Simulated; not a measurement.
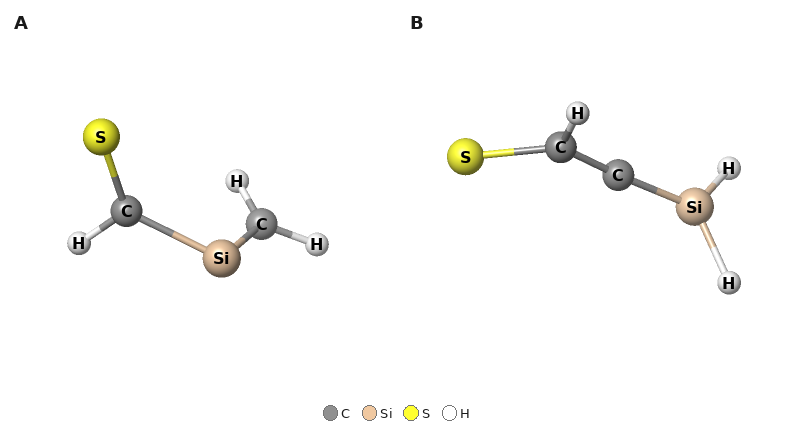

2 stationary structures of one formula. Charge −1, singlet. Geometries: PBE0-D4/def2-TZVPD. Electronic energies: ωB97M-V/def2-TZVPPD, without zero-point energy. No frequency run is at hand to confirm each as a minimum. Each is one conformer, not always the lowest.

Question: Which is lowest in energy, and by how much?

Answer: A is lowest (C1); B lies 2.9 kcal/mol above it (Cs).

Timing: of two timed runs behind this (wB97M-V/def2-TZVPPD), the shorter needed 14 s of wall time and the longer 15 s, on 2 threads of Arm Neoverse V2. Shared hosts; development build.
